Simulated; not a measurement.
## CsNaLi2S2 (built on the sites of a database entry of NaLiS): the cell at rest

Aim: bring CsNaLi2S2 (built on the sites of a database entry of NaLiS) to small forces and stress, as phonons need.

Main program and level: unnamed code; DFT LDA, scalar-relativistic, plane waves, PAW.

The structure was built from a prototype and need not be the compound's stable phase.

### 1. The structure

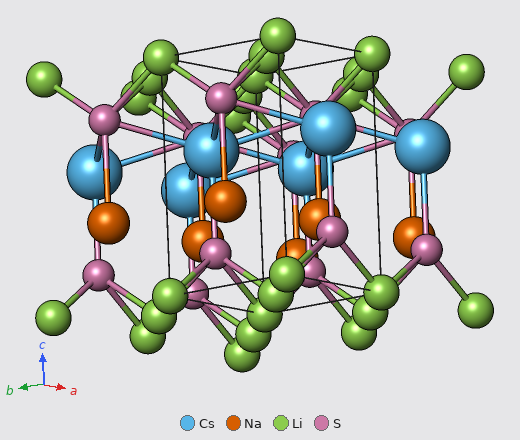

Start, viewed from a free direction; caesium blue, sodium orange, lithium green, sulfur pink. 2×2×1 cells are drawn. Some periodic images of atoms are drawn too.

### 2. A coarse first look

A quick single point on a coarse mesh tells whether the cell has a gap and how far it is from rest, which sets the k mesh and smearing that follow.

File input.yaml:

```yaml
crystal:
  lattice:
    - [4.57136, 0.0, 0.0]
    - [0.0, 4.57136, 0.0]
    - [0.0, 0.0, 7.38788]
  atoms:
    - { symbol: Cs, position: [0.5, 0.0, 0.64855203] }
    - { symbol: Na, position: [0.0, 0.5, 0.35144797] }
    - { symbol: Li, position: [0.5, 0.5, 0.0] }
    - { symbol: Li, position: [0.0, 0.0, 0.0] }
    - { symbol: S, position: [0.5, 0.0, 0.21674588] }
    - { symbol: S, position: [0.0, 0.5, 0.78325412] }
kpoints:
  mp_grid: { grid: [4, 4, 4] }
hamiltonian:
  xc: lda
scf:
  occupations: { method: gaussian, width: 0.1 }
output:
  forces: true
  stress: true
  eigenvalues: true
```

Command:

```bash
$ dft run input.yaml --threads 8 --pin off --max-ram 14336MiB --backend cpu --events-out ev --progress --plain --runs-dir out
```

Numbers of over 12 decimals in the logs are rounded to 6 here.

Output:

```text
Engine: dft, aarch64-unknown-linux-gnu
Pseudopotentials: kind: paw
Pseudopotential: Cs, paw, valence charge 9, recommended cutoff 420 eV (normal), Cs.paw
Pseudopotential: Na, paw, valence charge 9, recommended cutoff 420 eV (normal), Na.paw
Pseudopotential: Li, paw, valence charge 3, recommended cutoff 420 eV (normal), Li.paw
[...]
k-point 0: bands = [... 14 lower, 1.9876, 2.2980, 2.5066, 2.5066, 4.2999, 6.0929, 6.6863, 7.9796, ... 1 higher]
  k-point 1: bands = [... 14 lower, 1.9230, 2.0328, 2.5677, 2.5677, 4.7089, 6.0817, 6.8312, 8.2310, ... 1 higher]
  k-point 2: bands = [... 14 lower, 1.8692, 1.8692, 2.6179, 2.6179, 5.2057, 6.0707, 6.5862, 8.2552, ... 1 higher]
  k-point 17: bands = [... 14 lower, 1.4700, 1.6054, 2.1597, 2.1597, 6.1489, 7.4050, 7.4122, 7.4122, ... 1 higher]
[key lines of the parts left out:]
SCF converged after 7 iterations
Free energy (F): -9120.179695 eV
Fermi energy:    3.460934 eV
P = ⅓ Tr σ = -4.4440 GPa (-44.440 kbar)
```

Run time: 0.95 s. Hardware: 8 threads of Arm Neoverse V2, shared host; peak memory 0.47 GiB; 5.8 s of CPU time.

A gap read on the k-mesh alone can miss the band edges.

This step gave:

```
pressure           : -4.444 GPa
gap on the k-mesh  : 1.682 eV
volume per atom    : 25.73 Å³
direct gap on mesh : 1.793 eV
```

The coarse mesh shows a gap of 1.68 eV and a pressure of -4.4 GPa.

### 3. Coarse relaxation

The start is far from rest, so a relaxation with loose tolerances brings it close first.

input.yaml, as its differences from that of step 2:

```diff
@@ -22 +22,6 @@
   eigenvalues: true
+relax:
+  adjacent_minimum: "off"
+  f_tol: 0.05
+  max_steps: 80
+  cell: { stress_tol: 0.5 }
```

Output:

```text
[...]
Crystal: 6 atoms, lattice volume = 154.387 Å³
Basis set: ecut = 420 eV, 3001 PW (Γ)
Bands: 24, of which v1, the nominal top of the filled ones, is band 18 counted from 1 (17 counted from 0)
Symmetry: 8 space group operations
[...]
k-points: 18 of 64 (time reversal used)
[...]
cell:  # Å, volume = 129.8746 Å³
    - [4.055481, 0, 0]
    - [0, 4.055481, 0.0]
    - [0, 0.0, 7.896590]
  atoms:
    - { symbol: Cs, position: [0.500000, 0, 0.644447] }
    - { symbol: Na, position: [0, 0.500000, 0.259408] }
    - { symbol: Li, position: [0.500000, 0.500000, 0.014589] }
    - { symbol: Li, position: [0, 0, 0.014589] }
    - { symbol: S, position: [0.500000, 0, 0.203407] }
    - { symbol: S, position: [0, 0.500000, 0.863560] }
[key lines of the parts left out:]
SCF converged after 4 iterations
Free energy (F): -9121.331060 eV
Fermi energy:    5.105984 eV
P = ⅓ Tr σ = 0.0213 GPa (0.213 kbar)
```

Elapsed: 9.4 s, on 8 threads; peak memory 0.52 GiB; 62 s of CPU time.

Step by step:

```csv
step,energy less that of the first step (eV),largest force component (eV/Å),pressure (GPa),volume (Å³)
1,0.0000,1.0561,-4.44,154.39
2,-0.5530,0.4237,-3.33,142.38
3,-0.8387,0.3826,0.71,123.37
4,-0.9490,0.2988,0.66,124.02
5,-1.0607,0.1573,0.56,126.09
6,-1.1246,0.1986,0.30,129.15
7,-1.1468,0.1235,-0.05,129.71
8,-1.1496,0.1141,-0.03,130.08
9,-1.1520,0.0268,0.02,129.87
10*,-1.1514,0.0267,0.02,129.87
```

Relaxation steps marked * repeat the geometry before them on a plane-wave basis chosen anew for their cell, so energy and pressure can jump there.

The run keeps the 8 symmetry operations that it works with, so distortions that break them were not tested.

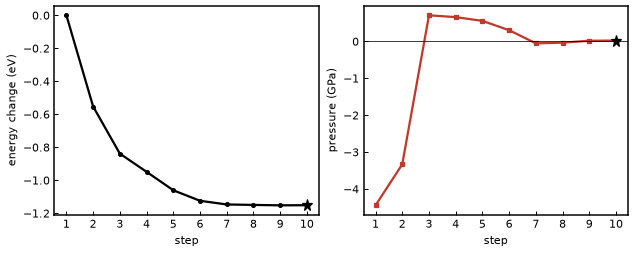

Energy and pressure along the relaxation. Stars mark steps on a basis chosen anew.

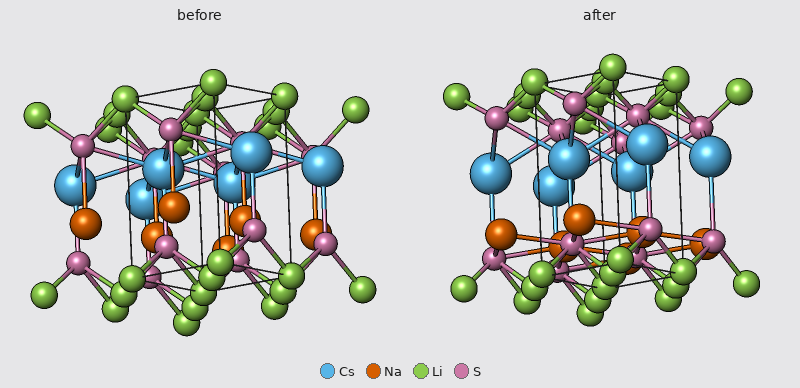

The structure before and after the relaxation, drawn at the same scale.

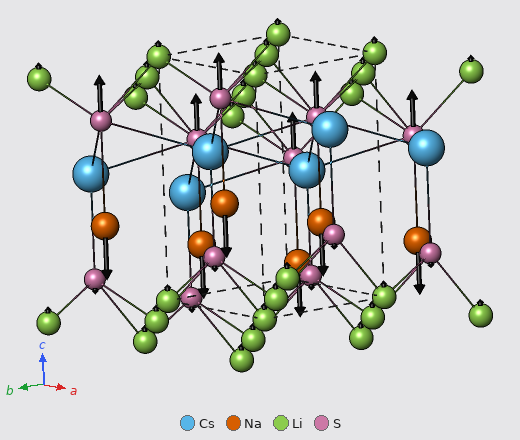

Displacements in the relaxation, exaggerated, measured against the changing cell; the longest in the cell stands for 0.73 Å. 2×2×1 cells are drawn. Some periodic images of atoms are drawn too.

```csv
"conventional cell, symmetrised",before,after,change
a (Å),4.571,4.055,-11.3 %
b (Å),4.571,4.055,-11.3 %
c (Å),7.388,7.897,+6.9 %
volume (Å³/atom),25.73,21.65,-15.9 %
```

The atoms that moved most (Å, as changes of fractional coordinates times the final cell):

```csv
atom,dx,dy,dz,length
Na2,0.000,0.000,-0.727,0.727
S6,0.000,0.000,0.634,0.634
Li4,0.000,0.000,0.115,0.115
Li3,0.000,0.000,0.115,0.115
S5,0.000,0.000,-0.105,0.105
Cs1,0.000,0.000,-0.032,0.032
```

The relaxed structure:

```xyz
6
Lattice="4.0555 0.0000 0.0000 0.0000 4.0555 0.0000 0.0000 0.0000 7.8966" Properties=species:S:1:pos:R:3 pbc="T T T"
Cs    2.0277    0.0000    5.0889
Na    0.0000    2.0277    2.0484
Li    2.0277    2.0277    0.1152
Li    0.0000    0.0000    0.1152
S     2.0277    0.0000    1.6062
S     0.0000    2.0277    6.8192
```

Numbers from this step:

```
pressure           : 0.02134 GPa
gap on the k-mesh  : 2.220 eV
volume per atom    : 21.65 Å³
direct gap on mesh : 2.311 eV
```

In this step the volume went from 25.73 to 21.65 Å³/atom.

### 4. Relaxation

Harmonic phonons are second derivatives at a point where the forces vanish, and they are wanted at zero stress, so atoms and cell are relaxed first.

File input.yaml:

```yaml
crystal:
  lattice:
    - [4.0554806172, 0.0, 0.0]
    - [0.0, 4.0554806172, 0.0]
    - [0.0, 0.0, 7.8965896154]
  atoms:
    - { symbol: Cs, position: [0.5, 0.0, 0.6444474639] }
    - { symbol: Na, position: [0.0, 0.5, 0.2594083228] }
    - { symbol: Li, position: [0.5, 0.5, 0.0145885826] }
    - { symbol: Li, position: [0.0, 0.0, 0.0145885826] }
    - { symbol: S, position: [0.5, 0.0, 0.2034067366] }
    - { symbol: S, position: [0.0, 0.5, 0.8635603115] }
kpoints:
  mp_grid: { grid: [6, 6, 4] }
hamiltonian:
  xc: lda
scf:
  occupations: { method: gaussian, width: 0.02 }
output:
  forces: true
  stress: true
  eigenvalues: true
relax:
  adjacent_minimum: "off"
  f_tol: 0.005
  max_steps: 80
  cell: { stress_tol: 0.05 }
```

Output:

```text
[...]
Crystal: 6 atoms, lattice volume = 129.875 Å³
Basis set: ecut = 420 eV, 2523 PW (Γ)
Bands: 24, of which v1, the nominal top of the filled ones, is band 18 counted from 1 (17 counted from 0)
[... 1 set-up line as in the run before ...]
[...]
k-points: 30 of 144 (time reversal used)
[...]
SCF iter   1: F=—  HF=-9121.364134 eV  |F-HF|=—  |Δ(HF+E_count)|=         —  Δρ=5.86e-3  dr2=4.38e-2  ethr=1.77e-3  ⟨swp⟩=7.2  Hψ=4061  notcnv=0
[...]
SCF iter   7: F=-9121.339164 eV  HF=-9121.339164 eV  |F-HF|=4.60e-9  |Δ(HF+E_count)|=   1.21e-7  Δρ=1.90e-6  dr2=8.51e-9  ethr=2.78e-10  ⟨swp⟩=9.1  Hψ=3192  notcnv=0
SCF 1 converged in 7 iterations: F = -9121.339164 eV  dr2 = 8.51e-9
[...]
relax step   1: F+E_penalty+E_count = -9121.33916412 eV  Δ(F+E_penalty+E_count) = +0.000e0 eV  max|allowed force component| = 1.858e-2 eV/Å  Δτ_max = 0.0000 Å  P = +0.010 GPa  Ω = 129.875 Å³  (7 SCF iters, dr2 threshold 1.00e-7 eV, accepted)
Crystal: 6 atoms, lattice volume = 129.885 Å³
[...]
SCF iter   5: F=-9121.339274 eV  HF=-9121.339274 eV  |F-HF|=2.67e-10  |Δ(HF+E_count)|=   9.82e-9  Δρ=1.80e-6  dr2=6.00e-9  ethr=5.99e-11  ⟨swp⟩=5.1  Hψ=2892  notcnv=0
SCF 2 converged in 5 iterations: F = -9121.339274 eV  dr2 = 6.00e-9
relax step   2: F+E_penalty+E_count = -9121.33927386 eV  Δ(F+E_penalty+E_count) = -1.097e-4 eV  max|allowed force component| = 1.278e-2 eV/Å  Δτ_max = 0.0068 Å  P = -0.020 GPa  Ω = 129.885 Å³  energy of the carried Pulay correction = -2.767e-7 eV  (5 SCF iters, dr2 threshold 2.16e-8 eV, accepted)
Crystal: 6 atoms, lattice volume = 129.838 Å³
[...]
SCF iter   4: F=-9121.339303 eV  HF=-9121.339303 eV  |F-HF|=8.95e-10  |Δ(HF+E_count)|=   2.25e-8  Δρ=1.20e-6  dr2=2.67e-9  ethr=2.84e-11  ⟨swp⟩=4.1  Hψ=2382  notcnv=0
SCF 3 converged in 4 iterations: F = -9121.339303 eV  dr2 = 2.67e-9
relax step   3: F+E_penalty+E_count = -9121.33930284 eV  Δ(F+E_penalty+E_count) = -2.897e-5 eV  max|allowed force component| = 4.261e-3 eV/Å  Δτ_max = 0.0014 Å  P = -0.005 GPa  Ω = 129.838 Å³  energy of the carried Pulay correction = +9.482e-7 eV  (4 SCF iters, dr2 threshold 1.02e-8 eV, accepted)
[...]
SCF iter   1: F=—  HF=-9121.339302 eV  |F-HF|=—  |Δ(HF+E_count)|=         —  Δρ=1.38e-6  dr2=3.27e-9  ethr=2.07e-7  ⟨swp⟩=3.0  Hψ=5628  notcnv=0
eigensolver tolerance schedule: the retry pair's looser diagonalisation over-reported the residual by 22824.50 of it (diagonalisation noise at an unbounded share of the residual, at the tolerance the schedule requests for it); recorded, not acted on — ethr = c·dr2/N_el stays at c = 1.0e-1
[...]
SCF iter   2: F=—  HF=-9121.339303 eV  |F-HF|=—  |Δ(HF+E_count)|=   1.40e-6  Δρ=1.06e-6  dr2=2.00e-9  ethr=9.09e-12  ⟨swp⟩=3.2  Hψ=1508  notcnv=0
[...]
SCF iter   5: F=-9121.339303 eV  HF=-9121.339303 eV  |F-HF|=3.82e-11  |Δ(HF+E_count)|=  2.18e-11  Δρ=1.61e-7  dr2=4.41e-11  ethr=1.00e-12  ⟨swp⟩=4.1  Hψ=2177  notcnv=0
SCF 4 converged in 5 iterations: F = -9121.339303 eV  dr2 = 4.41e-11
relax step   4: F+E_penalty+E_count = -9121.33930325 eV  Δ(F+E_penalty+E_count) = -4.122e-7 eV  max|allowed force component| = 4.253e-3 eV/Å  Δτ_max = 0.0000 Å  P = -0.005 GPa  Ω = 129.838 Å³  stress off target by 1.04e-2 GPa  SCF on the basis re-selected at this cell (its energy is not comparable with the rows above)  (5 SCF iters)
basis re-selected at this cell: Δ(F+E_penalty+E_count) = -4.122e-7 eV, ΔP = -0.000 GPa vs the last step (what re-selecting the basis moved, of the pressure what is left beyond the Pulay correction that the steps carried, after the strain that the cell walked since its last selection, with what the two solves' SCF thresholds leave and, on support functions, any second-order correction that the steps lacked; it is no m [...]
SCF converged after 5 iterations
Free energy (F): -9121.339303 eV
[...]
Internal energy: -9121.339303 eV  (E = F + TS)
E sigma→0 (E₀):  -9121.339303 eV
Fermi energy:    5.102541 eV
[...]
--- Forces (eV/Å), atoms counted from 1 ---
  atom   1  Cs     0.00000000     0.00000000     0.00247287
  atom   2  Na    -0.00000000    -0.00000000     0.00062008
  atom   3  Li    -0.00000000     0.00000000     0.00119285
  atom   4  Li     0.00000000    -0.00000000     0.00119285
  atom   5  S     -0.00000000    -0.00000000    -0.00122957
  atom   6  S      0.00000000     0.00000000    -0.00425369
  max |Σ_I F_I| component: 4.61e-6 eV/Å
--- Stress (GPa, compression-positive) ---
       -0.010361       0.000000      -0.000000
        0.000000      -0.010361       0.000000
       -0.000000       0.000000       0.004779
  P = ⅓ Tr σ = -0.0053 GPa (-0.053 kbar)
--- Band table (eV; the first three rows and the last of 30) ---
  k-point 0: bands = [... 14 lower, 2.9311, 3.5104, 3.9063, 3.9063, 6.2084, 7.5100, 7.9570, 9.5683, ... 2 higher]
  k-point 1: bands = [... 14 lower, 2.8991, 3.2737, 3.9525, 3.9525, 6.5704, 7.4951, 8.1230, 9.2613, ... 2 higher]
  k-point 2: bands = [... 14 lower, 2.8695, 3.0409, 3.9965, 3.9965, 7.1154, 7.4806, 7.8036, 9.5203, ... 2 higher]
  k-point 29: bands = [... 14 lower, 2.3946, 2.7895, 2.8075, 2.8075, 7.7487, 8.4566, 8.6985, 8.6985, ... 2 higher]
--- Relaxed structure (3 steps of the walk, 3 accepted, 1 SCFs on fresh bases) ---
[...]
cell:  # Å, volume = 129.8375 Å³
    - [4.053762, 0, 0]
    - [0, 4.053762, 0.0]
    - [0, 0.0, 7.901030]
  atoms:
    - { symbol: Cs, position: [0.5, 0, 0.643802] }
    - { symbol: Na, position: [0, 0.5, 0.260152] }
    - { symbol: Li, position: [0.5, 0.5, 0.014745] }
    - { symbol: Li, position: [0, 0, 0.014745] }
    - { symbol: S, position: [0.5, 0, 0.203077] }
    - { symbol: S, position: [0, 0.5, 0.863478] }
```

Elapsed: 5 s, on 8 threads; peak memory 0.52 GiB.

Relaxation path:

```csv
step,energy less that of the first step (eV),largest force component (eV/Å),pressure (GPa),volume (Å³)
1,0.0000,0.0186,0.01,129.87
2,-0.0001,0.0128,-0.02,129.89
3,-0.0001,0.0043,-0.01,129.84
4*,-0.0001,0.0043,-0.01,129.84
```

Relaxation steps marked * repeat the geometry before them on a plane-wave basis chosen anew for their cell, so energy and pressure can jump there.

The run keeps the 8 symmetry operations that it works with, so distortions that break them were not tested.

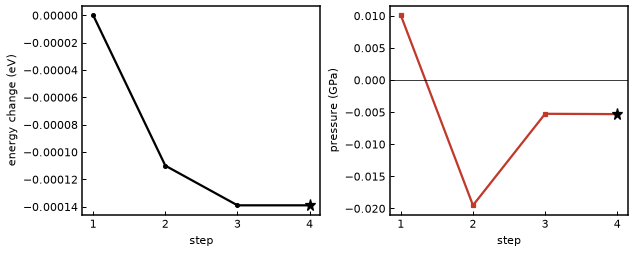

Energy and pressure along the relaxation. Stars mark steps on a basis chosen anew.

```csv
"conventional cell, symmetrised",before,after,change
a (Å),4.055,4.054,-0.0 %
b (Å),4.055,4.054,-0.0 %
c (Å),7.897,7.901,+0.1 %
volume (Å³/atom),21.65,21.64,-0.0 %
```

This step gave:

| Quantity | Value |
| --- | --- |
| pressure | -0.005314 GPa |
| gap on the k-mesh | 2.212 eV |
| volume per atom | 21.64 Å³ |
| direct gap on mesh | 2.302 eV |

In this step the volume went from 21.65 to 21.64 Å³/atom.

### 5. Tight relaxation

Phonons need a cell at rest on their own settings, so the relaxation is repeated with tight tolerances on forces and stress on the k mesh and occupations of the first response run.

File input.yaml:

```yaml
crystal:
  lattice:
    - [4.0537623309, 0.0, 0.0]
    - [0.0, 4.0537623309, 0.0]
    - [0.0, 0.0, 7.9010298568]
  atoms:
    - { symbol: Cs, position: [0.5, 0.0, 0.6438021049] }
    - { symbol: Na, position: [0.0, 0.5, 0.2601521565] }
    - { symbol: Li, position: [0.5, 0.5, 0.0147452708] }
    - { symbol: Li, position: [0.0, 0.0, 0.0147452708] }
    - { symbol: S, position: [0.5, 0.0, 0.203077094] }
    - { symbol: S, position: [0.0, 0.5, 0.8634781028] }
kpoints:
  mp_grid: { grid: [8, 8, 4] }
hamiltonian:
  xc: lda
scf:
  occupations: { method: fixed }
output:
  forces: true
  stress: true
  eigenvalues: true
relax:
  adjacent_minimum: "off"
  f_tol: 0.001
  max_steps: 60
  cell: { stress_tol: 0.01 }
```

Output:

```text
[...]
Crystal: 6 atoms, lattice volume = 129.838 Å³
Basis set: ecut = 420 eV, 2523 PW (Γ)
Bands: 24, of which v1, the nominal top of the filled ones, is band 18 counted from 1 (17 counted from 0)
[... 1 set-up line as in the run before ...]
[...]
k-points: 45 of 256 (time reversal used)
[...]
cell:  # Å, volume = 129.7992 Å³
    - [4.052542, 0.0, 0]
    - [0, 4.052542, 0.0]
    - [0, 0.0, 7.903457]
  atoms:
    - { symbol: Cs, position: [0.500000, 0.0, 0.643819] }
    - { symbol: Na, position: [0, 0.500000, 0.260293] }
    - { symbol: Li, position: [0.500000, 0.500000, 0.014752] }
    - { symbol: Li, position: [0, 0.0, 0.014752] }
    - { symbol: S, position: [0.500000, 0.0, 0.203039] }
    - { symbol: S, position: [0, 0.500000, 0.863345] }
[key lines of the parts left out:]
SCF converged after 6 iterations
Free energy (F): -9121.339701 eV
Fermi energy:    3.999275 eV
P = ⅓ Tr σ = 0.0008 GPa (0.008 kbar)
```

The job ended after 7.6 s (8 threads; peak memory 0.55 GiB).

Little changed from the start: no atom moved by 0.005 Å and no cell edge by 0.1 %.

This step gave:

| Item | Value |
| --- | --- |
| pressure | 7.73e-4 GPa |
| volume per atom | 21.63 Å³ |
| direct gap on mesh | 2.303 eV |

The largest force component left is 0.67 meV/Å and the pressure is 0.001 GPa, within the tolerances set. The cell now holds 21.63 Å³/atom.

### 6. Outcome

| Quantity | Value |
| --- | --- |
| space group after relaxation (within 0.01 Å) | P4mm |
| lattice constant a | 4.053 Å |
| lattice constant b | 4.053 Å |
| lattice constant c | 7.903 Å |
| volume per atom | 21.6 Å³ |
| gap on the k-mesh | 2.21 eV |

What this shows: The largest force component left is 0.67 meV/Å and the pressure is 0.001 GPa, within the tolerances set. The cell now holds 21.63 Å³/atom. The relaxation keeps the symmetry of its start, so it says nothing on stability against lower symmetry. Spin-orbit coupling is left out, which can matter for the heavy elements here. The starting cell was built on a prototype and not taken from a measurement, so the phase need not exist.

[Logs are printed without paths, hosts, clocks, repeated set-up lines and the standing remarks that a program may print on its own settings, such as how far it seeks lower states.]

[Hosts, paths, dates, database ids (printed as entryN), source tags and the programs' standing remarks are cut or masked in the printed files.]
